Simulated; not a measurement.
# Charge states of Ca_Al in AlN

Ca on an Al site (Ca_Al) in AlN (F4̄3m), in a supercell of 54 atoms. The energies are r²SCAN results of an electronic-structure code. Formation energies are given with chemical potentials of the pure elements. For Al that is the Al-rich limit. Other conditions shift all charge states alike, by an amount that depends on the compounds of Ca too. Each straight piece belongs to one charge state, whose charge is the slope; dots mark the transition levels.

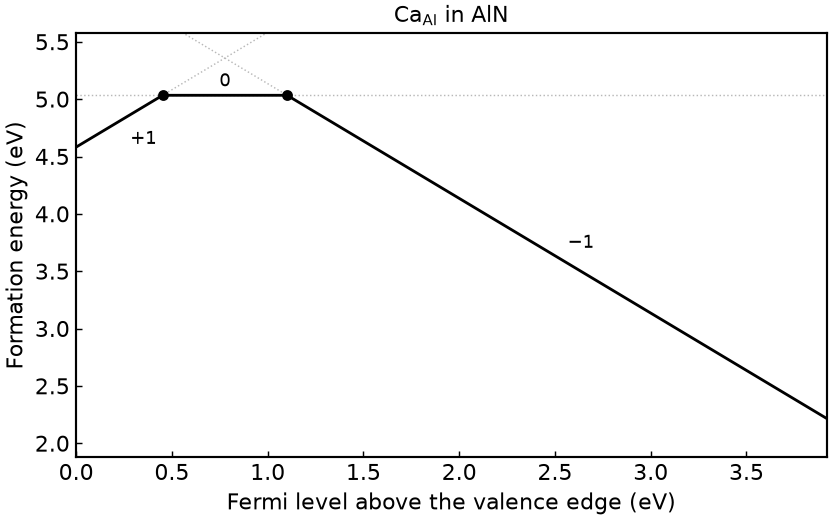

## Exercises

1. Which charge state is the lowest with the Fermi level 1.6 eV above the valence edge, and what does the defect cost there?
2. Where is the level ε(+1/0)?
3. Does it act as a donor or an acceptor when the Fermi level is in the middle of the gap?

## Answers

1. −1, at 4.54 eV.
2. 0.45 eV above the valence edge, which is 3.47 eV below the conduction edge.
3. As an acceptor: it is negatively charged.

Charge states from +1 to −1 were run. Charged states carry corrections for the periodic images and the potential's zero, of up to 0.42 eV. The gap is 3.92 eV in r²SCAN, as a rule still less than the measured one. Ca is taken from the pure element. If one of its compounds is more stable under these conditions, the defect costs more, by the same amount in every charge state. Whether AlN takes this structure at room conditions isn't tested here.

Values given without a source come from calculations.

Wall times in the study that this comes from, which may hold more runs than are used here, all on 4 threads of Arm Neoverse V1, shared host:

| run | level | formula | atoms | charge | k-mesh | cutoff | runs | wall time |
| --- | --- | --- | --- | --- | --- | --- | --- | --- |
| relaxation of atoms | r2SCAN | CaAl26N27 | 54 | -1 | 1×1×1 | 500 eV | 1 | 57 s |
| relaxation of atoms | r2SCAN, spin-polarised | CaAl26N27 | 54 | 0 | 1×1×1 | 500 eV | 1 | 8 min |
| relaxation of atoms | r2SCAN | CaAl26N27 | 54 | +1 | 1×1×1 | 500 eV | 1 | 5.6 min |
| relaxation of atoms | r2SCAN, spin-polarised | CaAl26N27 | 54 | +1 | 1×1×1 | 500 eV | 1 | 3.5 min |
| relaxation of atoms and bands | r2SCAN | AlN | 2 | 0 | 3×3×3 | 500 eV | 1 | 2.4 s |
| SCF, from a saved state | r2SCAN | CaAl26N27 | 54 | -1 | 2×2×2 | 500 eV | 1 | 52 s |
| SCF, from a saved state | r2SCAN, spin-polarised | CaAl26N27 | 54 | 0 | 2×2×2 | 500 eV | 3 | 2.2 to 3.1 min each |
| SCF and fields at the nuclei, from a saved state | r2SCAN, spin-polarised | CaAl26N27 | 54 | 0 | 2×2×2 | 500 eV | 1 | 1.9 min |
| SCF, from a saved state | r2SCAN | CaAl26N27 | 54 | +1 | 2×2×2 | 500 eV | 1 | 59 s |
| SCF and fields at the nuclei, from a saved state | r2SCAN, spin-polarised | CaAl26N27 | 54 | +1 | 2×2×2 | 500 eV | 1 | 1.9 min |
| SCF and bands | r2SCAN | AlN | 2 | 0 | 6×6×6 | 500 eV | 1 | 1.8 s |
| place-levels (post-processing) | r2SCAN | CaAl26N27 | 54 | 0 | – | – | 1 | 0.48 s |

Each time is that of one step. Some steps read the files of earlier runs, which need not all be listed here.
